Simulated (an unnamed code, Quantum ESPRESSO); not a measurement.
**Mode couplings of ZnNi in the L10 ordering in a second program**

Aim: mode couplings and λ of ZnNi in the L10 ordering by double-delta sums in Quantum ESPRESSO. The first relaxation steps of the session are not shown, so no cell shown is the starting entry, unless a step says so.

Calculated with the unnamed code and Quantum ESPRESSO 7.5; DFT PBEsol, scalar-relativistic, plane waves, PAW, in the first sound run; inputs show where later runs differ.

The structure was built from a prototype and need not be the compound's stable phase.

## 1. The cell after earlier relaxation steps

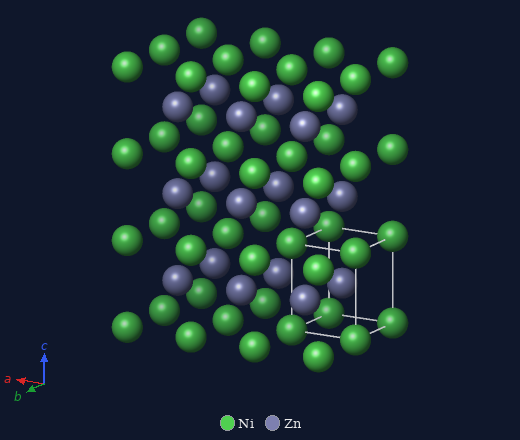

The cell as given, from a free direction (nickel green, zinc blue). 3×2×3 cells are drawn. Some periodic images of atoms are drawn too.

## 2. Tight relaxation

Phonons are second derivatives about the minimum, so the remaining forces must be small: the thresholds are tightened. Earlier relaxation steps are not shown.

input.yaml reads:

```yaml
crystal:
  lattice:
    - [2.6586660678, 0.0, 0.0]
    - [0.0, 2.6586660678, 0.0]
    - [0.0, 0.0, 3.2443618035]
  atoms:
    - { symbol: Ni, position: [0.0, 0.0, 0.0] }
    - { symbol: Zn, position: [0.5, 0.5, 0.5] }
kpoints:
  mp_grid: { grid: [12, 12, 10] }
hamiltonian:
  xc: pbesol
scf:
  occupations: { method: methfessel_paxton, width: 0.2 }
output:
  forces: true
  stress: true
  eigenvalues: true
relax:
  adjacent_minimum: "off"
  f_tol: 0.001
  max_steps: 60
  cell: { stress_tol: 0.01 }
```

On the command line:

```sh
dft run input.yaml --threads 4 --pin off --max-ram 8192MiB --backend cpu --events-out ev --progress --plain --runs-dir out
```

Numbers of over 12 decimals in the logs are rounded to 6 here.

Output:

```text
[the first part of the log is left out]
  E_xc         = -222.291656
  E_vxc        = -164.593881  (∫ρ·V_xc dr)
  E_paw        = -3385.199550  (= ΣΔE_a)
  E_vpaw       = -919.130556  (= ΣTr[D̂ρ^β])
  E_aug_tail   = 0.000166  (compensation charges beyond the density's cutoff)
  E_ewald      = -4238.958781
  E_core_change = 0.994644  (= ΣΔE_core)
  E_smearing   = 0.002586  (= −TS)
  E_closure    = -0.000000  (closes the sum)
  Σ components = -9086.427447   (vs F -9086.427447, Δ=0.00e0)
--- Forces (eV/Å), atoms counted from 1 ---
  atom   1  Ni     0.00000000     0.00000000     0.00000000
  atom   2  Zn    -0.00000000     0.00000000     0.00000000
  max |Σ_I F_I| component: 3.16e-30 eV/Å
--- Stress (GPa, compression-positive) ---
        0.000930       0.000000       0.000000
        0.000000       0.000930       0.000000
        0.000000       0.000000       0.000457
  P = ⅓ Tr σ = 0.0008 GPa (0.008 kbar)
--- Band table (eV; the first three rows and the last of 168) ---
  k-point 0: bands = ["-86.7757", "-47.3592", "-47.2931", "-47.2931", "5.3382", "8.0183", "8.1145", "8.9817", "8.9817", "9.1963", "13.3696", "13.5848", "14.9268", "14.9268", "15.2061", "18.8772", "25.1622", "25.9166", "25.9166"]
  k-point 1: bands = ["-86.7756", "-47.3597", "-47.2931", "-47.2931", "5.4852", "8.0318", "8.1432", "8.9816", "8.9816", "9.1992", "13.3549", "13.5115", "14.8785", "14.8785", "15.2020", "17.9796", "26.1517", "26.1517", "26.3564"]
  k-point 2: bands = ["-86.7756", "-47.3611", "-47.2930", "-47.2930", "5.9145", "8.0674", "8.2286", "8.9813", "8.9813", "9.2070", "13.1945", "13.3160", "14.7559", "14.7559", "15.1911", "16.4051", "26.8305", "26.8305", "28.8797"]
  k-point 167: bands = ["-86.7661", "-47.3537", "-47.3453", "-47.3453", "8.0650", "8.3682", "8.3682", "9.2656", "9.5405", "12.3554", "12.6100", "12.6100", "15.0167", "15.6280", "21.3468", "21.3831", "21.3831", "21.4203", "21.4203"]
--- Relaxed structure (3 steps of the walk, 3 accepted, 1 SCFs on fresh bases) ---
  F+E_penalty+E_count = -9086.42744708 eV   max|allowed force component| = 1.578e-30 eV/Å   (the final SCF, on the basis selected at the relaxed cell)
  cell:  # Å, volume = 22.9292 Å³
    - [2.658521, 0, 0.0]
    - [0, 2.658521, 0.0]
    - [0.0, 0.0, 3.244209]
  atoms:
    - { symbol: Ni, position: [0, 0, 0.0] }
    - { symbol: Zn, position: [0.5, 0.5, 0.5] }
```

Elapsed: 4.2 s, on 4 threads of Arm Neoverse V2, shared host; peak memory 0.39 GiB; 15 s of CPU time.

Little changed from the start: no atom moved by 0.005 Å and no cell edge by 0.1 %.

Numbers from this step:

* pressure: 7.72e-4 GPa
* volume per atom: 11.46 Å³
* metallic on mesh: yes
* gap on the k-mesh: 0 eV

The largest force is now zero by symmetry and the largest stress component 9.3e-4 GPa.

## 3. Second program, ground state

ph.x needs a tightly converged ground state on the same k mesh; the cell is that of the step before.

This step: DFT PBEsol, scalar-relativistic, plane waves, GBRV ultrasoft pseudopotentials (Quantum ESPRESSO 7.5).

pw.in reads:

```
&control
   calculation = 'scf'
   prefix = 'x'
   outdir = './tmp'
   pseudo_dir = './pseudo'
   tprnfor = .true.
   tstress = .true.
/
&system
   ibrav = 6
   celldm(1) = 5.02387651
   celldm(3) = 1.22030608
   nat = 2
   ntyp = 2
   ecutwfc = 52.0
   ecutrho = 416.0
   occupations = 'smearing'
   smearing = 'fd'
   degauss = 0.00734986
   nbnd = 29
/
&electrons
   conv_thr = 1.0d-11
   mixing_beta = 0.5
/
ATOMIC_SPECIES
 Ni     58.6934  Ni.upf
 Zn     65.3800  Zn.upf
ATOMIC_POSITIONS crystal
 Ni     0.000000000   0.000000000   0.000000000
 Zn     0.500000000   0.500000000   0.500000000
K_POINTS automatic
 8 8 6 0 0 0
```

On the command line:

```sh
OMP_NUM_THREADS=1 mpirun -n 4 pw.x -nk 4 -in pw.in > pw.x.log
```

Output:

```text
Program PWSCF v.7.5

     This program is part of the open-source Quantum ESPRESSO suite
     for quantum simulation of materials; please cite
         "P. Giannozzi et al., J. Phys.:Condens. Matter 21 395502 (2009);
         "P. Giannozzi et al., J. Phys.:Condens. Matter 29 465901 (2017);
         "P. Giannozzi et al., J. Chem. Phys. 152 154105 (2020);
     in publications or presentations arising from this work. More details at

     G-vector sticks info
     --------------------
     sticks:   dense  smooth     PW     G-vecs:    dense   smooth      PW
     Sum         845     421    137                22091     7897    1489

     Using Slab Decomposition

     bravais-lattice index     =            6
     lattice parameter (alat)  =       5.0239  a.u.
     unit-cell volume          =     154.7340 (a.u.)^3
     number of atoms/cell      =            2
     number of atomic types    =            2
     number of electrons       =        38.00
     number of Kohn-Sham states=           29
     kinetic-energy cutoff     =      52.0000  Ry
     charge density cutoff     =     416.0000  Ry
     scf convergence threshold =      1.0E-11
     mixing beta               =       0.5000
     number of iterations used =            8  plain     mixing
     Exchange-correlation= SLA  PW   PSX  PSC
                           (   1   4  10   8   0   0   0)

     celldm(1)=   5.023877  celldm(2)=   0.000000  celldm(3)=   1.220306
     celldm(4)=   0.000000  celldm(5)=   0.000000  celldm(6)=   0.000000

     crystal axes: (cart. coord. in units of alat)
               a(1) = (   1.000000   0.000000   0.000000 )
               a(2) = (   0.000000   1.000000   0.000000 )
               a(3) = (   0.000000   0.000000   1.220306 )

     reciprocal axes: (cart. coord. in units 2 pi/alat)
               b(1) = (  1.000000  0.000000  0.000000 )
               b(2) = (  0.000000  1.000000  0.000000 )
               b(3) = (  0.000000  0.000000  0.819467 )

     PseudoPot. # 1 for Ni read from file:
     ./pseudo/Ni.upf
     Pseudo is Ultrasoft + core correction, Zval = 18.0
     Using radial grid of  865 points,  6 beta functions with:
                l(1) =   0
                l(2) =   0
                l(3) =   1
                l(4) =   1
                l(5) =   2
                l(6) =   2
     Q(r) pseudized with 10 coefficients,  rinner =    0.980   0.980   0.980
                                                       0.980   0.980

     PseudoPot. # 2 for Zn read from file:
     ./pseudo/Zn.upf
     Pseudo is Ultrasoft, Zval = 20.0
     Using radial grid of  943 points,  6 beta functions with:
                l(1) =   0
                l(2) =   0
                l(3) =   1
                l(4) =   1
                l(5) =   2
                l(6) =   2
     Q(r) pseudized with  8 coefficients,  rinner =    1.100   1.100   1.100
                                                       1.100   1.100

     atomic species   valence    mass     pseudopotential
     Ni               18.00    58.69340     Ni( 1.00)
     Zn               20.00    65.38000     Zn( 1.00)

     16 Sym. Ops., with inversion, found

   Cartesian axes

     site n.     atom                  positions (alat units)
         1        Ni     tau(   1) = (   0.0000000   0.0000000   0.0000000  )
         2        Zn     tau(   2) = (   0.5000000   0.5000000   0.6101530  )

     number of k points=    60  Fermi-Dirac smearing, width (Ry)=  0.0073
                       cart. coord. in units 2pi/alat
        k(    1) = (   0.0000000   0.0000000   0.0000000), wk =   0.0052083
        k(    2) = (   0.0000000   0.0000000   0.1365778), wk =   0.0104167
        k(    3) = (   0.0000000   0.0000000   0.2731555), wk =   0.0104167
        k(    4) = (   0.0000000   0.0000000  -0.4097333), wk =   0.0052083
        k(    5) = (   0.0000000   0.1250000   0.0000000), wk =   0.0208333
        k(    6) = (   0.0000000   0.1250000   0.1365778), wk =   0.0416667
        k(    7) = (   0.0000000   0.1250000   0.2731555), wk =   0.0416667
        k(    8) = (   0.0000000   0.1250000  -0.4097333), wk =   0.0208333
        k(    9) = (   0.0000000   0.2500000   0.0000000), wk =   0.0208333
        k(   10) = (   0.0000000   0.2500000   0.1365778), wk =   0.0416667
        k(   11) = (   0.0000000   0.2500000   0.2731555), wk =   0.0416667
        k(   12) = (   0.0000000   0.2500000  -0.4097333), wk =   0.0208333
        k(   13) = (   0.0000000   0.3750000   0.0000000), wk =   0.0208333
        k(   14) = (   0.0000000   0.3750000   0.1365778), wk =   0.0416667
        k(   15) = (   0.0000000   0.3750000   0.2731555), wk =   0.0416667
        k(   16) = (   0.0000000   0.3750000  -0.4097333), wk =   0.0208333
[...]
k(   53) = (   0.3750000  -0.5000000   0.0000000), wk =   0.0208333
        k(   54) = (   0.3750000  -0.5000000   0.1365778), wk =   0.0416667
        k(   55) = (   0.3750000  -0.5000000   0.2731555), wk =   0.0416667
        k(   56) = (   0.3750000  -0.5000000  -0.4097333), wk =   0.0208333
        k(   57) = (  -0.5000000  -0.5000000   0.0000000), wk =   0.0052083
        k(   58) = (  -0.5000000  -0.5000000   0.1365778), wk =   0.0104167
        k(   59) = (  -0.5000000  -0.5000000   0.2731555), wk =   0.0104167
        k(   60) = (  -0.5000000  -0.5000000  -0.4097333), wk =   0.0052083

     Dense  grid:    22091 G-vectors     FFT dimensions: (  36,  36,  40)

     Smooth grid:     7897 G-vectors     FFT dimensions: (  24,  24,  30)

     Check: negative core charge=   -0.000010

     Initial potential from superposition of free atoms

     starting charge      35.9999, renormalised to      38.0000
     Starting wfcs are   26 randomized atomic wfcs +    3 random wfcs

     Self-consistent Calculation

     iteration #  1     ecut=    52.00 Ry     beta= 0.50
     Davidson diagonalization with overlap
     ethr =  1.00E-02,  avg # of iterations =  5.2

     total energy              =    -786.94407092 Ry
     estimated scf accuracy    <      32.50251340 Ry

     iteration #  2     ecut=    52.00 Ry     beta= 0.50
     Davidson diagonalization with overlap
     ethr =  1.00E-02,  avg # of iterations =  3.0

     total energy              =    -802.81321937 Ry
     estimated scf accuracy    <      21.18045867 Ry

     iteration #  3     ecut=    52.00 Ry     beta= 0.50
     Davidson diagonalization with overlap
     ethr =  1.00E-02,  avg # of iterations =  2.0

     total energy              =    -804.14473681 Ry
     estimated scf accuracy    <       7.88019445 Ry

[...]
35.8489  35.8489  36.3857  36.5723  38.3640

          k = 0.0000 0.0000-0.4097 (   974 PWs)   bands (ev):

  -108.3846 -85.3137 -62.6937 -62.6937 -62.6789 -45.9094 -45.8336 -45.8336
     9.0606   9.6781  10.4991  10.4991  10.7470  10.8975  11.4360  14.7121
    15.9528  15.9528  16.2683  16.6512  31.8826  31.8826  33.1409  33.1845
    33.1845  35.3579  35.5292  36.8919  41.7426

          k = 0.0000 0.1250 0.0000 (   965 PWs)   bands (ev):

  -108.3845 -85.3132 -62.6968 -62.6936 -62.6775 -45.9030 -45.8423 -45.8331
     7.1851   9.6030   9.7039  10.4308  10.5193  10.6661  14.9195  15.1249
    16.0835  16.4106  16.5655  21.1197  24.7790  26.8119  27.9487  33.3612
    37.3215  38.3121  39.2405  41.8578  42.6824

          k = 0.0000 0.1250 0.1366 (   979 PWs)   bands (ev):

  -108.3845 -85.3131 -62.6968 -62.6936 -62.6780 -45.9044 -45.8423 -45.8331
[...]
35.1189  37.5831  39.6194  39.8092  42.7574

          k = 0.0000 0.1250 0.2732 (   980 PWs)   bands (ev):

[...]
35.1401  36.2008  37.3041  38.5802  41.7971

          k = 0.0000 0.1250-0.4097 (   992 PWs)   bands (ev):

[...]
34.3189  36.1653  38.2451  39.8452  42.2626

          k = 0.0000 0.2500 0.0000 (   980 PWs)   bands (ev):

[...]
34.7369  35.6129  41.3736  41.4430  42.7040

          k = 0.0000 0.2500 0.1366 (   975 PWs)   bands (ev):

[...]
34.2085  39.3524  39.8955  40.7370  41.8696

          k = 0.0000 0.2500 0.2732 (   983 PWs)   bands (ev):

[...]
36.1439  37.1692  37.4829  42.9164  43.2609

          k = 0.0000 0.2500-0.4097 (   992 PWs)   bands (ev):

[...]
34.9288  36.3391  41.6475  41.8641  43.8622

          k = 0.0000 0.3750 0.0000 (   978 PWs)   bands (ev):

[...]
32.4274  34.9310  37.8196  38.5742  44.8024

          k = 0.0000 0.3750 0.1366 (   982 PWs)   bands (ev):

[...]
35.0344  36.4835  38.0692  38.2834  42.6021

          k = 0.0000 0.3750 0.2732 (   989 PWs)   bands (ev):

[...]
37.2303  37.3301  37.9604  40.4601  41.1738

          k = 0.0000 0.3750-0.4097 (   982 PWs)   bands (ev):

[...]
36.4991  36.6373  41.1153  41.9659  42.6708

          k = 0.0000-0.5000 0.0000 (   984 PWs)   bands (ev):

[...]
k = 0.0000-0.5000 0.1366 (   984 PWs)   bands (ev):

[...]
k = 0.0000-0.5000 0.2732 (   994 PWs)   bands (ev):

[...]
k = 0.0000-0.5000-0.4097 (   984 PWs)   bands (ev):

[...]
k = 0.1250 0.1250 0.0000 (   972 PWs)   bands (ev):

[...]
k = 0.1250 0.1250 0.1366 (   976 PWs)   bands (ev):

[...]
k = 0.1250 0.1250 0.2732 (   983 PWs)   bands (ev):

[...]
k = 0.1250 0.1250-0.4097 (   986 PWs)   bands (ev):

[...]
k = 0.1250 0.2500 0.0000 (   970 PWs)   bands (ev):

[...]
k = 0.1250 0.2500-0.4097 (   984 PWs)   bands (ev):

[...]
k = 0.1250 0.3750-0.4097 (   982 PWs)   bands (ev):

[...]
k = 0.1250-0.5000 0.0000 (   984 PWs)   bands (ev):

[...]
k = 0.1250-0.5000 0.1366 (   986 PWs)   bands (ev):

[...]
k = 0.1250-0.5000 0.2732 (   978 PWs)   bands (ev):

[...]
k = 0.1250-0.5000-0.4097 (   984 PWs)   bands (ev):

[...]
k = 0.2500 0.2500 0.1366 (   975 PWs)   bands (ev):

[...]
k = 0.2500 0.2500 0.2732 (   983 PWs)   bands (ev):

[...]
k = 0.2500 0.2500-0.4097 (   982 PWs)   bands (ev):

[...]
k = 0.2500 0.3750 0.0000 (   980 PWs)   bands (ev):

[...]
k = 0.2500 0.3750 0.1366 (   980 PWs)   bands (ev):

[...]
k = 0.2500 0.3750 0.2732 (   976 PWs)   bands (ev):

[...]
k = 0.2500 0.3750-0.4097 (   968 PWs)   bands (ev):

[...]
k = 0.2500-0.5000 0.0000 (   970 PWs)   bands (ev):

[...]
k = 0.2500-0.5000 0.1366 (   982 PWs)   bands (ev):

[...]
k = 0.2500-0.5000 0.2732 (   978 PWs)   bands (ev):

[...]
k = 0.2500-0.5000-0.4097 (   972 PWs)   bands (ev):

[...]
k = 0.3750 0.3750 0.0000 (   984 PWs)   bands (ev):

[...]
k = 0.3750 0.3750 0.1366 (   981 PWs)   bands (ev):

[...]
k = 0.3750 0.3750 0.2732 (   983 PWs)   bands (ev):

[...]
k = 0.3750 0.3750-0.4097 (   982 PWs)   bands (ev):

[...]
k = 0.3750-0.5000 0.0000 (   978 PWs)   bands (ev):

[...]
31.2205  31.2901  36.7047  37.3011  38.5465

          k = 0.3750-0.5000 0.1366 (   974 PWs)   bands (ev):

[...]
31.0797  32.3802  37.3601  37.9778  41.9612

          k = 0.3750-0.5000 0.2732 (   980 PWs)   bands (ev):

[...]
28.6121  29.8882  41.9095  42.5197  47.2145

          k = 0.3750-0.5000-0.4097 (   976 PWs)   bands (ev):

[...]
26.9666  28.2479  46.6509  47.6339  48.6969

          k =-0.5000-0.5000 0.0000 (  1024 PWs)   bands (ev):

[...]
31.4378  32.4269  35.6115  35.6115  37.4254

          k =-0.5000-0.5000 0.1366 (   988 PWs)   bands (ev):

[...]
9.3732   9.9112   9.9112  10.1916  11.0548  13.9781  15.0994  15.0994
    16.0242  17.1229  18.2394  18.2394  22.4325  23.0000  28.2698  29.0863
    29.0863  30.4978  38.5106  38.5106  40.0721

          k =-0.5000-0.5000 0.2732 (   980 PWs)   bands (ev):

  -108.3818 -85.3044 -62.7125 -62.7125 -62.6754 -45.8972 -45.8859 -45.8859
     9.5142   9.8951   9.8951  10.5646  11.0560  13.9020  14.3620  14.3620
    16.3317  17.1256  20.3588  20.3588  22.6213  23.2636  25.8535  25.8535
    25.8908  27.7915  43.3952  43.3952  45.2264

          k =-0.5000-0.5000-0.4097 (   992 PWs)   bands (ev):

  -108.3818 -85.3044 -62.7125 -62.7125 -62.6758 -45.8985 -45.8859 -45.8859
     9.5846   9.8870   9.8870  10.7730  11.0567  13.8500  14.1083  14.1083
    16.5086  17.1270  22.8375  22.9072  22.9072  22.9170  22.9170  23.5317
    24.8140  26.5385  48.8047  48.8047  49.4451

     the Fermi energy is    17.3310 ev

!    total energy              =    -804.37140056 Ry
     estimated scf accuracy    <          5.3E-13 Ry
     smearing contrib. (-TS)   =      -0.00125133 Ry
     internal energy E=F+TS    =    -804.37014923 Ry

     The total energy is F=E-TS. E is the sum of the following terms:
     one-electron contribution =    -517.99372814 Ry
     hartree contribution      =     280.75334603 Ry
     xc contribution           =     -77.05479505 Ry
     ewald contribution        =    -490.07497206 Ry

     convergence has been achieved in  15 iterations

     Forces acting on atoms (cartesian axes, Ry/au):

     atom    1 type  1   force =     0.00000000    0.00000000    0.00000000
     atom    2 type  2   force =     0.00000000    0.00000000    0.00000000

     Total force =     0.000000     Total SCF correction =     0.000000

     Computing stress (Cartesian axis) and pressure

          total   stress  (Ry/bohr**3)                   (kbar)     P=       -2.04
  -0.00001074   0.00000000   0.00000000           -1.58        0.00        0.00
   0.00000000  -0.00001074   0.00000000            0.00       -1.58        0.00
   0.00000000   0.00000000  -0.00002016            0.00        0.00       -2.97

     Writing all to output data dir ./tmp/x.save/ :
     XML data file, charge density, pseudopotentials, collected wavefunctions

   JOB DONE.
```

This step gave:

```yaml
pressure: -0.2043 GPa
```

With these potentials, mesh and smearing the cell is at -0.20 GPa.

[end of part 1 of 4]

[Logs are printed without paths, hosts, clocks, repeated set-up lines and the standing remarks that a program may print on its own settings, such as how far it seeks lower states.]

[Hosts, paths, dates, database ids (printed as entryN), source tags and the programs' standing remarks are cut or masked in the printed files.]
